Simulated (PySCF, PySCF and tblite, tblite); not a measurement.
# C8H11NO: telling isomers apart by computed NMR, part 4 of 4

PySCF and tblite. Atoms count from 0. Earlier steps stand in the parts before.

## 17. Single-point energy, isomer B, conformer 2: TPSS/def2-SVP

The job: settings as JSON, then the geometry in Å.

```
{"job": {"xc": "TPSS", "basis": "def2-SVP", "kind": "sp"}, "charge": 0, "multiplicity": 1}
C      2.751805    -0.088366    -0.835500
O      1.670666    -0.734293    -0.209759
C      0.431713    -0.158092    -0.499415
C      0.004138     1.044195     0.379637
C     -1.375151     1.360335    -0.196136
C     -1.945095    -0.074261    -0.288552
C     -0.734787    -0.849842     0.255908
C     -0.835695    -2.269146     0.335798
N     -0.932130    -3.407668     0.402021
C     -0.324428     0.013870     1.470272
H      3.639759    -0.659772    -0.574615
H      2.865744     0.943487    -0.485095
H      2.629700    -0.079778    -1.925538
H      0.304459    -0.040039    -1.585565
H      0.674741     1.876719     0.569950
H     -1.312251     1.845133    -1.170205
H     -1.957343     1.996025     0.469728
H     -2.825022    -0.220596     0.336549
H     -2.191045    -0.368265    -1.308525
H     -1.106055     0.261822     2.184644
H      0.557358    -0.374526     1.970964
```

Standard output:

```text
coarse grid: 78936 points
cycle   1  E = -441.0162236837  dE =  1.218e+00  |g| = 7.360e-01  |ddm| = 5.301e+00
cycle   2  E = -440.6553507482  dE =  3.609e-01  |g| = 1.481e+00  |ddm| = 3.405e+00
cycle   3  E = -441.1031130685  dE = -4.478e-01  |g| = 3.793e-01  |ddm| = 2.507e+00
cycle   4  E = -441.1344157812  dE = -3.130e-02  |g| = 1.219e-01  |ddm| = 4.540e-01
cycle   5  E = -441.1372809652  dE = -2.865e-03  |g| = 4.178e-02  |ddm| = 1.893e-01
cycle   6  E = -441.1376259156  dE = -3.450e-04  |g| = 1.283e-02  |ddm| = 6.736e-02
cycle   7  E = -441.1376618596  dE = -3.594e-05  |g| = 2.731e-03  |ddm| = 2.673e-02
cycle   8  E = -441.1376638236  dE = -1.964e-06  |g| = 5.782e-04  |ddm| = 5.857e-03
final grid: 170960 points
cycle   9  E = -441.1377043015  dE = -6.453e-08  |g| = 8.889e-04  |ddm| = 8.076e-03
cycle  10  E = -441.1377039878  dE =  3.136e-07  |g| = 1.445e-03  |ddm| = 3.043e-03
cycle  11  E = -441.1377044725  dE = -4.847e-07  |g| = 3.351e-04  |ddm| = 1.907e-03
cycle  12  E = -441.1377044970  dE = -2.448e-08  |g| = 5.377e-05  |ddm| = 3.135e-04
cycle  13  E = -441.1377044977  dE = -6.925e-10  |g| = 9.446e-06  |ddm| = 8.570e-05
converged SCF energy = -441.1377044977
```

Wall time 36 s (1 thread of Arm Neoverse V2, shared host); peak memory 0.51 GiB.

This run: HOMO -6.10 eV, LUMO 0.04 eV; dipole 5.10 D.

## 18. Averages, isomer B: properties at BP86/6-31G*

The job: settings as JSON, then the geometry in Å.

```
{"job": {"study": "conf", "smiles": "CO[C@@H]1[C@H]2CC[C@]1(C#N)C2", "search": {"seed": 5451, "n_embed": 60, "ff_keep": 14, "window": 2.5, "nmax": 6, "temps": [250, 298.15, 350], "t_ref": 298.15, "order": 0.0005}, "level": {"nmr": {"xc": "BP86", "basis": "6-31G*"}, "sp": {"xc": "TPSS", "basis": "def2-SVP"}, "change": "BP86/6-31G*; energies TPSS/def2-SVP"}, "kind": "conf"}, "charge": 0, "multiplicity": 1}
C      2.734051    -0.015621     0.543512
O      1.755292     0.659630    -0.213112
C      0.606883    -0.088505    -0.452567
C     -0.468624     0.711026    -1.212268
C     -1.557240    -0.342513    -1.408241
C     -1.574520    -0.951955     0.012655
C     -0.491545    -0.078942     0.667225
C     -0.196164    -0.322697     2.036794
N      0.039811    -0.524587     3.140098
C     -0.851542     1.328437     0.140991
H      3.583338     0.660352     0.614454
H      3.043661    -0.943292     0.046979
H      2.370461    -0.253994     1.548077
H      0.862960    -1.084573    -0.842136
H     -0.193257     1.329189    -2.059713
H     -1.290415    -1.073343    -2.170815
H     -2.511809     0.107360    -1.677103
H     -2.535853    -0.834745     0.511814
H     -1.305159    -2.008184     0.024343
H     -1.879704     1.655314     0.277996
H     -0.149547     2.088585     0.470547
```

Standard output:

```text
conformer  sym    E(xTB)   E(DFT)   G(298.15 K)  weight  dipole/D
    1     C1      0.000    0.000    0.000   0.8524    3.477
    2     C1      1.615    1.249    1.039   0.1476    5.102

mean shielding (ppm) by class
class atoms           250 K   298.15 K      350 K
  0 C  0            135.371    135.358    135.345
  1 O  1            294.129    294.318    294.496
  2 C  2             99.811     99.814     99.817
  3 C  3            146.805    146.971    147.128
  4 C  4            166.237    166.235    166.233
  5 C  5            159.734    159.746    159.758
  6 C  6            154.488    154.357    154.234
  7 C  7             86.524     86.639     86.747
  8 N  8              7.685      7.685      7.684
  9 C  9            150.398    150.397    150.397
 10 H  10,11,12      28.453     28.467     28.479
 11 H  13             28.45     28.455      28.46
 12 H  14            30.109       30.1     30.093
 13 H  15             30.58     30.585     30.589
 14 H  16            30.649     30.645     30.641
 15 H  17            30.336     30.337     30.339
 16 H  18            30.348     30.346     30.343
 17 H  19            30.733     30.733     30.733
 18 H  20            29.276     29.279     29.282
```

Against the first level, at 298 K (shifts, ppm; largest changes first):

```
        atoms  WP04/6-31G*  BP86/6-31G*  change
           N8        243.1        251.1    +8.0
           O1         22.7         28.6    +5.9
           C2         89.1         92.4    +3.3
           C7        102.4        105.5    +3.1
           C0         55.6         56.8    +1.2
           C9         40.8         41.8    +1.0
           C6         38.7         37.8    -0.9
           C4         26.6         26.0    -0.6
           C3         44.8         45.2    +0.4
H10, H11, H12         3.60         3.88   +0.28
```

Weights: from PBE0/def2-SVP energies 1: 83 %, 2: 17 %; from TPSS/def2-SVP energies 1: 85 %, 2: 15 % (with a dispersion term where the level has one and the same thermal terms, so they don't follow from the SCF energies alone).

## 19. Which isomer fits the signals?

The job: settings as JSON, then the geometry in Å.

```
{"job": {"study": "set", "relation": "diastereomers", "members": [{"smiles": "[CH3:1][O:2][C@H:3]1[C@H:4]2[CH2:5][CH2:6][C@:7]1([C:8]#[N:9])[CH2:10]2"}, {"smiles": "[CH3:1][O:2][C@@H:3]1[C@H:4]2[CH2:5][CH2:6][C@:7]1([C:8]#[N:9])[CH2:10]2"}], "charge": 0, "search": {"seed": 5451, "n_embed": 60, "ff_keep": 14, "window": 2.5, "nmax": 6, "temps": [250, 298.15, 350], "t_ref": 298.15, "order": 0.0005}, "level": {"nmr": {"xc": "WP04", "basis": "6-31G*"}, "sp": {"xc": "PBE0", "basis": "def2-SVP"}}, "dp4": {"C": [2.0, 10], "H": [0.15, 10]}, "second_levels": [{"nmr": {"xc": "BP86", "basis": "6-31G*"}, "wide": true, "sp": {"xc": "TPSS", "basis": "def2-SVP"}, "change": "BP86/6-31G*; energies TPSS/def2-SVP"}], "kind": "set"}, "charge": 0, "multiplicity": 1}
C      2.584712     0.431089     0.155328
O      1.608382    -0.546751    -0.115796
C      0.507782    -0.050875    -0.803011
C     -0.643657    -1.030892    -1.077408
C     -0.912048    -1.595094     0.318858
C     -0.884758    -0.283749     1.134801
C     -0.609652     0.706749    -0.007939
C     -0.481976     2.086861     0.308023
N     -0.349710     3.200197     0.545519
C     -1.566362     0.196879    -1.107942
H      2.180770     1.238903     0.776060
H      2.976746     0.864707    -0.772515
H      3.386820    -0.073743     0.689375
H      0.816710     0.513462    -1.693358
H     -0.595043    -1.735078    -1.901630
H     -0.126896    -2.282525     0.625286
H     -1.874879    -2.101125     0.372847
H     -1.830248    -0.069454     1.631935
H     -0.085583    -0.272920     1.874328
H     -2.602882     0.048919    -0.815945
H     -1.507148     0.771381    -2.029411
```

Standard output:

```text
isomer  G rel   conformers  SMILES
A     0.000      2   CO[C@H]1[C@H]2CC[C@]1(C#N)C2
B     4.215      2   CO[C@@H]1[C@H]2CC[C@]1(C#N)C2

signals of isomer B at the second level: probabilities [0.0, 1.0]
```

Hardware: 1 thread of Arm Neoverse V2, shared host.

The 2 candidates (diastereomers), with energies and dipoles from their ensembles above, at 298 K; shieldings at WP04/6-31G*:

```
isomer                         SMILES  conformers    ΔE    ΔG  μ rms (D)
     A   CO[C@H]1[C@H]2CC[C@]1(C#N)C2           2  0.00  0.00       3.42
     B  CO[C@@H]1[C@H]2CC[C@]1(C#N)C2           2  4.25  4.21       3.86
```

Energies in kcal/mol.

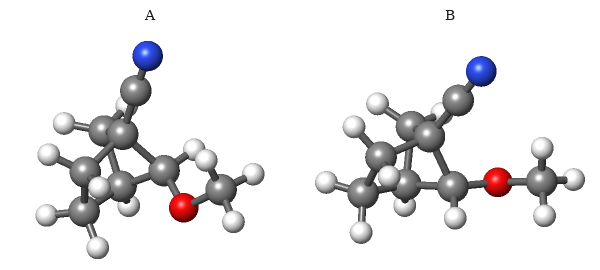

The leading conformer of each candidate.

The signals of isomer B, computed at a second level (BP86/6-31G*), stand in for a spectrum. The test takes 8 C values, 9 H values (hydrogens on carbon alone). Each candidate's shieldings are matched to them by assigned atoms (like hydrogens of one group may swap) by a straight-line fit, or by a shift alone where signals are few or close (slope 1; a small slope inflates the errors), and the errors are weighed by Student-t tails (C: width 2.0 ppm, H: width 0.15 ppm).

```
candidate  C slope  C mean error  C largest  H slope  H mean error  H largest   P(C)   P(H)  P(all)
        A     0.91           2.9        5.9     0.70          0.50       1.69    0.0    0.0     0.0
        B     0.95           0.4        1.0     0.92          0.03       0.06  100.0  100.0   100.0
```

Errors in ppm, probabilities in per cent.

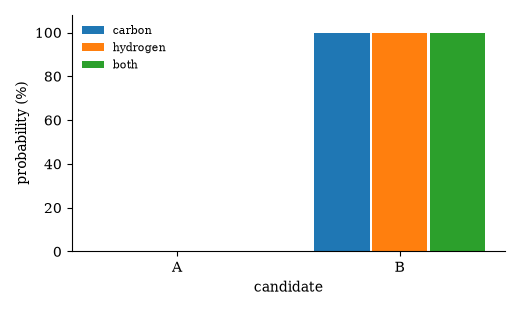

Probabilities for the signals of isomer B.

## 20. Summary of results

The summary covers parts 1 to 4.

```
                                        quantity                                                     value
                            conformers, isomer A       2; the first in weight is no. 1 (C1), 87 % at 298 K
               root-mean-square dipole, isomer A                                                    3.42 D
averaged $^{13}$C shifts, isomer A (WP04/6-31G*)       102.5, 80.8, 54.9, 44.2, 38.9, 35.0, 31.0, 26.9 ppm
 averaged $^{1}$H shifts, isomer A (WP04/6-31G*)  3.49, 3.45, 2.29, 2.16, 2.06, 1.82, 1.58, 1.41, 1.29 ppm
                            conformers, isomer B       2; the first in weight is no. 1 (C1), 83 % at 298 K
               root-mean-square dipole, isomer B                                                    3.86 D
averaged $^{13}$C shifts, isomer B (WP04/6-31G*)       102.4, 89.1, 55.6, 44.8, 40.8, 38.7, 32.5, 26.6 ppm
 averaged $^{1}$H shifts, isomer B (WP04/6-31G*)  3.68, 3.60, 2.89, 2.19, 1.94, 1.90, 1.64, 1.63, 1.60 ppm
                           lowest in free energy                                                  isomer A
                      signals of B (BP86/6-31G*)                                         best fit B, 100 %
```

**Reading.** At 298 K conformer 1 holds 87 % of the ensemble for isomer A (91 % at 250 K, 84 % at 350 K). Among conformers of isomer A over 5 %, H15 differs by 0.20 ppm, while the average moves by 0.02 ppm from 250 to 350 K. At 298 K conformer 1 holds 83 % of the ensemble for isomer B (87 % at 250 K, 79 % at 350 K). Among conformers of isomer B over 5 %, C3 differs by 3.2 ppm, while the average moves by 0.3 ppm from 250 to 350 K. Going from WP04/6-31G* to BP86/6-31G* moves N8 of isomer B most, by 8.0 ppm; the energies behind both averages, dispersion terms included where typed, rank the same conformer first. The test names the right isomer, B, with 100 %. The stand-in spectrum is computed, so it shares geometries and errors with the candidates; a measured one would test harder.
